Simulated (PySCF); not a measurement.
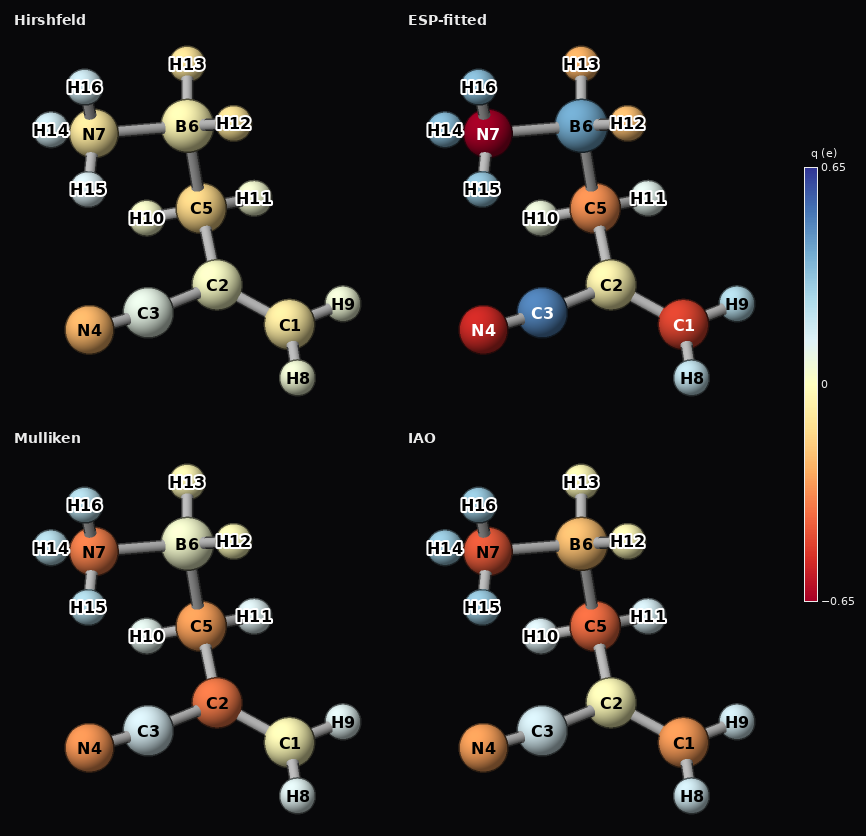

Atomic charges of one calculation by 4 schemes, on one colour scale. Computed geometry: GFN2-xTB optimisation. No frequency run is at hand to confirm it as a minimum. Method: PBE0/pcSseg-1 (PySCF 2.14.0).

**Which scheme gives the most polar picture (largest mean size of the charges)?**

The ESP-fitted charges are the largest in size here, and the Hirshfeld charges the smallest.

**On which atom do the schemes disagree most?**

On B6 (from −0.21 to 0.39 e).

List the charges (e), one line for each set of equivalent atoms.

```csv
atom,Hirshfeld,ESP-fitted,Mulliken,IAO
C1,−0.08,−0.47,−0.02,−0.29
C2,0.02,−0.04,−0.36,−0.01
C3,0.10,0.48,0.15,0.15
N4,−0.23,−0.53,−0.30,−0.28
C5,−0.14,−0.31,−0.28,−0.38
B6,−0.03,0.39,0.04,−0.21
N7,−0.09,−0.65,−0.35,−0.42
H8,0.05,0.20,0.12,0.16
H9,0.06,0.23,0.12,0.16
H10,0.03,0.07,0.11,0.13
H11,0.04,0.11,0.12,0.15
H12,−0.10,−0.21,−0.01,−0.02
H13,−0.10,−0.24,−0.03,−0.02
H14,0.17,0.34,0.22,0.29
H15,0.13,0.31,0.23,0.29
H16,0.17,0.33,0.23,0.30
```

The geometry is semi-empirical. Around B such bond lengths and angles can be off by a tenth of an ångström or more and by several degrees, and values that hang on the shape move with them.

The PBE0/pcSseg-1 NMR shielding run behind this (16 atoms in its input) took 18 s (wall time) on one thread of Arm Neoverse V1, with a peak memory of 0.74 GiB. The host was shared, so the time is rough.
